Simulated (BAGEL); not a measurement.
**H2S (hydrogen sulfide) at CASPT2(8,6)/6-31G(d) (density fitting with qzvpp-jkfit, spherical functions)**

Aim: the vertical singlet–triplet gap of H2S (hydrogen sulfide) at CASPT2(8,6)/6-31G* (density fitting with qzvpp-jkfit, spherical functions), from 2 runs. 

The results are computed with BAGEL 1.2.2.

13 further runs of the same task are left out: 13 set aside as unsound or not needed.

### Step 1. Starting point

H2S has 3 atoms, charge 0, and is taken as a singlet. As SMILES, `S`. Geometry: relaxed at PBE0-D4/def2-TZVP.

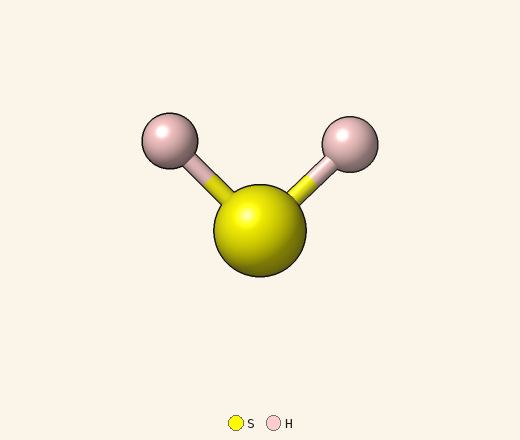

The structure, seen from a chosen angle (sulfur yellow, hydrogen pink).

### Step 2. A single-point energy at CASPT2(8,6)/6-31G(d) (density fitting with qzvpp-jkfit, spherical functions)

job.json reads:

```json
{ "bagel" : [

{
  "title" : "molecule",
  "basis" : "6-31gs.json",
  "df_basis" : "qzvpp-jkfit",
  "angstrom" : true,
  "geometry" : [
    { "atom" : "S", "xyz" : [       0.495500,      -0.280600,       0.243900 ] },
    { "atom" : "H", "xyz" : [       0.097900,       0.997700,       0.162400 ] },
    { "atom" : "H", "xyz" : [      -0.593400,      -0.717100,      -0.406300 ] }
  ]
},

{
  "title" : "hf"
},

{
  "title" : "casscf",
  "nstate" : 1,
  "nact" : 6,
  "nclosed" : 5,
  "maxiter" : 200,
  "natocc" : true
},

{
  "title" : "print",
  "file" : "orbitals.molden",
  "orbitals" : true
},

{
  "title" : "smith",
  "method" : "caspt2",
  "ms" : true,
  "xms" : true,
  "sssr" : true,
  "shift" : 0.0,
  "ncore" : 5
}

]}
```

The basis set 6-31G* is read from a file made from the Basis Set Exchange's data (not shown).

Started as:

```bash
BAGEL_NUM_THREADS=1 BAGEL job.json > job.out
```

Log:

```text
* using 1 threads per process

  ===============================================================
  ===============================================================

  *** Geometry ***

  { "atom" : "S", "xyz" : [      0.936359,     -0.530257,      0.460904 ] },
  { "atom" : "H", "xyz" : [      0.185004,      1.885380,      0.306892 ] },
  { "atom" : "H", "xyz" : [     -1.121363,     -1.355123,     -0.767796 ] },

  Number of auxiliary basis functions:      164

  Since a DF basis is specified, we compute 2- and 3-index integrals:
    o Being stored without compression. Storage requirement is 0.001 GB

  Number of basis functions:       22
  Number of electrons      :       18

    * METHOD: MOLECULE                             0.03

  *** RHF ***

  === Nuclear Repulsion ===
    12.8990794789

      * DIIS with orbital gradients will be used.

  === RHF iteration (6-31gs.json) ===
      0       -398.64228535          0.01925301           0.00
      1       -398.66366918          0.00463028           0.00
      2       -398.66522172          0.00139193           0.00
      3       -398.66538010          0.00020601           0.00
      4       -398.66538369          0.00003894           0.00
      5       -398.66538389          0.00000796           0.00
      6       -398.66538389          0.00000153           0.00
      7       -398.66538389          0.00000018           0.00
      8       -398.66538389          0.00000004           0.00
      9       -398.66538389          0.00000001           0.00
    * SCF iteration converged.

    * Permanent dipole moment:
           (    0.436472,    -0.247207,     0.214841) a.u.

    * METHOD: HF                                   0.05

  ---------------------------
      CASSCF calculation
  ---------------------------

    * nstate   :      1
    * nclosed  :      5
    * nact     :      6
    * nvirt    :     11
  === CASSCF iteration (6-31gs.json) ===

    * Using the second-order algorithm

      0  0      -398.68048251     3.76e-03      0.01

      1  0      -398.70054052     2.14e-03      0.02

      2  0      -398.70119729     3.83e-04      0.02

      3  0      -398.70133670     2.15e-04      0.02

      4  0      -398.70137043     1.18e-04      0.02

      5  0      -398.70137903     6.32e-05      0.03

      6  0      -398.70138133     3.34e-05      0.02

      7  0      -398.70138196     1.76e-05      0.02

      8  0      -398.70138213     9.25e-06      0.01

      9  0      -398.70138218     4.86e-06      0.02

     10  0      -398.70138219     2.56e-06      0.02

     11  0      -398.70138220     1.34e-06      0.02

     12  0      -398.70138220     7.06e-07      0.02

     13  0      -398.70138220     3.71e-07      0.02

     14  0      -398.70138220     1.95e-07      0.02

     15  0      -398.70138220     1.03e-07      0.01

     16  0      -398.70138220     5.39e-08      0.01

     17  0      -398.70138220     2.83e-08      0.02

     18  0      -398.70138220     1.49e-08      0.02

     19  0      -398.70138220     7.89e-09      0.01

    * Second-order optimization converged. *

     guess   0:   closed 1111..               open ......

  === FCI iteration ===

      0  0      -398.66489088     1.52e-02      0.00
      1  0      -398.70028761     3.09e-03      0.00
      2  0      -398.70133931     5.44e-04      0.00
      3  0      -398.70137888     1.52e-04      0.00
      4  0      -398.70138208     3.08e-05      0.00
      5  0      -398.70138219     7.47e-06      0.00
      6  0      -398.70138220     1.44e-06      0.00
      7  0      -398.70138220     2.39e-07      0.00
      8  0      -398.70138220     4.41e-08      0.00
      9  0      -398.70138220     6.29e-09      0.00
     10  0      -398.70138220     1.17e-09      0.00
     11  0      -398.70138220     2.02e-10      0.00
     12  0 *    -398.70138220     3.51e-11      0.00

     * ci vector, state   0, <S^2> = 0.0000
       2222..     0.9867310465
       222.2.    -0.0759958719
       22.2.2    -0.0545171149
       22abab     0.0515161330
       22baba     0.0515161330
       22.22.    -0.0506421400

    * METHOD: CASSCF                               0.36

    * METHOD: PRINT                                0.00

  === SMITH program ===

    * freezing 5 orbitals

    * Approximate memory requirement for SMITH calulation per MPI process:
      o Storage requirement for T-amplitude, lambda, and residual is 0.00 GB
      o Storage requirement for MO integrals is 0.00 GB
    * Calculating and saving rdm4f

    * Zeroth order energy : state  0       -4.8540817535

    * CASPT2 iteration is performed using redundant basis

      ---- iteration ----

        0    -0.09303250     0.01385033      0.02
        1    -0.09386482     0.00138655      0.02
        2    -0.09388107     0.00012607      0.02
        3    -0.09388118     0.00001814      0.02
        4    -0.09388119     0.00000240      0.02
        5    -0.09388119     0.00000033      0.02

      -------------------

    * CASPT2 energy : state  0     -398.7952633863
        reference weight              0.9642454889

    * METHOD: SMITH                                0.20

  ===============================================================
```

Run time: 0.91 s. Hardware: 1 thread of Intel Xeon Platinum 8259CL at 2.50GHz (Skylake/Cascade Lake), shared host.

### Step 3. The triplet, same level

input.json reads:

```json
{ "bagel" : [

{
  "title" : "molecule",
  "basis" : "6-31gs.json",
  "df_basis" : "qzvpp-jkfit",
  "angstrom" : true,
  "geometry" : [
    { "atom" : "S", "xyz" : [       0.495500,      -0.280600,       0.243900 ] },
    { "atom" : "H", "xyz" : [       0.097900,       0.997700,       0.162400 ] },
    { "atom" : "H", "xyz" : [      -0.593400,      -0.717100,      -0.406300 ] }
  ]
},

{ "title" : "hf" },

{ "title" : "casscf", "nstate" : 1, "nact" : 6, "nclosed" : 5, "nspin" : 2, "maxiter" : 200, "natocc" : true },

{ "title" : "print", "file" : "orbitals.molden", "orbitals" : true },

{ "title" : "smith", "method" : "caspt2", "ms" : true, "xms" : true, "sssr" : true, "shift" : 0.0, "ncore" : 5 }

]}
```

The basis set 6-31G* is read from a file made from the Basis Set Exchange's data (not shown).

Started as:

```bash
BAGEL_NUM_THREADS=1 BAGEL input.json > input.out
```

Log:

```text
* using 1 threads per process

  ===============================================================
  ===============================================================

  *** Geometry ***

  { "atom" : "S", "xyz" : [      0.936359,     -0.530257,      0.460904 ] },
  { "atom" : "H", "xyz" : [      0.185004,      1.885380,      0.306892 ] },
  { "atom" : "H", "xyz" : [     -1.121363,     -1.355123,     -0.767796 ] },

  Number of auxiliary basis functions:      164

  Since a DF basis is specified, we compute 2- and 3-index integrals:
    o Being stored without compression. Storage requirement is 0.001 GB

  Number of basis functions:       22
  Number of electrons      :       18

    * METHOD: MOLECULE                             0.03

  *** RHF ***

  === Nuclear Repulsion ===
    12.8990794789

      * DIIS with orbital gradients will be used.

  === RHF iteration (6-31gs.json) ===
      0       -398.64228535          0.01925301           0.00
      1       -398.66366918          0.00463028           0.00
      2       -398.66522172          0.00139193           0.00
      3       -398.66538010          0.00020601           0.00
      4       -398.66538369          0.00003894           0.00
      5       -398.66538389          0.00000796           0.00
      6       -398.66538389          0.00000153           0.00
      7       -398.66538389          0.00000018           0.00
      8       -398.66538389          0.00000004           0.00
      9       -398.66538389          0.00000001           0.00
    * SCF iteration converged.

    * Permanent dipole moment:
           (    0.436472,    -0.247207,     0.214841) a.u.

    * METHOD: HF                                   0.06

  ---------------------------
      CASSCF calculation
  ---------------------------

    * nstate   :      1
    * nclosed  :      5
    * nact     :      6
    * nvirt    :     11
  === CASSCF iteration (6-31gs.json) ===

    * Using the second-order algorithm

      0  0      -398.45286270     2.47e-02      0.00

      1  0      -398.47891374     2.21e-03      0.01

      2  0      -398.48009157     3.21e-04      0.01

      3  0      -398.48012043     8.21e-05      0.01

      4  0      -398.48012384     2.51e-05      0.01

      5  0      -398.48012433     9.00e-06      0.01

      6  0      -398.48012440     3.43e-06      0.01

      7  0      -398.48012441     1.34e-06      0.01

      8  0      -398.48012441     5.36e-07      0.01

      9  0      -398.48012441     2.39e-07      0.02

     10  0      -398.48012441     1.36e-07      0.02

     11  0      -398.48012441     9.83e-08      0.01

     12  0      -398.48012441     7.91e-08      0.01

     13  0      -398.48012441     6.53e-08      0.01

     14  0      -398.48012441     5.42e-08      0.01

     15  0      -398.48012441     4.50e-08      0.01

     16  0      -398.48012441     3.73e-08      0.01

     17  0      -398.48012441     3.09e-08      0.01

     18  0      -398.48012441     2.56e-08      0.01

     19  0      -398.48012441     2.13e-08      0.01

     20  0      -398.48012441     1.76e-08      0.01

     21  0      -398.48012441     1.46e-08      0.01

     22  0      -398.48012441     1.21e-08      0.01

     23  0      -398.48012441     1.00e-08      0.01

     24  0      -398.48012441     8.33e-09      0.01

    * Second-order optimization converged. *

     guess   0:   closed 111...               open ...11.

  === FCI iteration ===

      0  0      -398.45802903     1.47e-02      0.00
      1  0      -398.47948875     2.58e-03      0.00
      2  0      -398.48010714     4.52e-04      0.00
      3  0      -398.48012353     9.16e-05      0.00
      4  0      -398.48012436     2.33e-05      0.00
      5  0      -398.48012441     4.02e-06      0.00
      6  0      -398.48012441     8.00e-07      0.00
      7  0      -398.48012441     1.21e-07      0.00
      8  0      -398.48012441     2.58e-08      0.00
      9  0      -398.48012441     5.96e-09      0.00
     10  0      -398.48012441     9.94e-10      0.00
     11  0      -398.48012441     1.73e-10      0.00
     12  0 *    -398.48012441     6.27e-11      0.00

     * ci vector, state   0, <S^2> = 2.0000
       222aa.     0.9897007605
       2a2.a2     0.0635632433
       22abaa     0.0551788649
       22.aa2    -0.0536380412
       2.2aa2    -0.0510812974

    * METHOD: CASSCF                               0.31

    * METHOD: PRINT                                0.00

  === SMITH program ===

    * freezing 5 orbitals

    * Approximate memory requirement for SMITH calulation per MPI process:
      o Storage requirement for T-amplitude, lambda, and residual is 0.00 GB
      o Storage requirement for MO integrals is 0.00 GB
    * Calculating and saving rdm4f

    * Zeroth order energy : state  0       -4.4475315431

    * CASPT2 iteration is performed using redundant basis

      ---- iteration ----

        0    -0.09738348     0.00831843      0.02
        1    -0.09779611     0.00081122      0.02
        2    -0.09780421     0.00008612      0.02
        3    -0.09780429     0.00001105      0.02
        4    -0.09780429     0.00000160      0.02
        5    -0.09780429     0.00000019      0.02

      -------------------

    * CASPT2 energy : state  0     -398.5779287074
        reference weight              0.9603667344

    * METHOD: SMITH                                0.19

  ===============================================================
```

Wall time 0.85 s (1 thread of Intel Xeon Platinum 8259CL at 2.50GHz (Skylake/Cascade Lake), shared host).

### Step 4. Outcome

Level: CASPT2(8,6)/6-31G* (density fitting with qzvpp-jkfit, spherical functions), 5 core orbitals frozen.

| quantity | value |
| --- | --- |
| singlet: total energy | -398.79526 Eh |
| triplet: total energy | -398.57793 Eh |
| vertical energy of the triplet above the singlet | 5.914 eV |

At this shape the triplet lies 5.91 eV (571 kJ/mol) above the singlet.
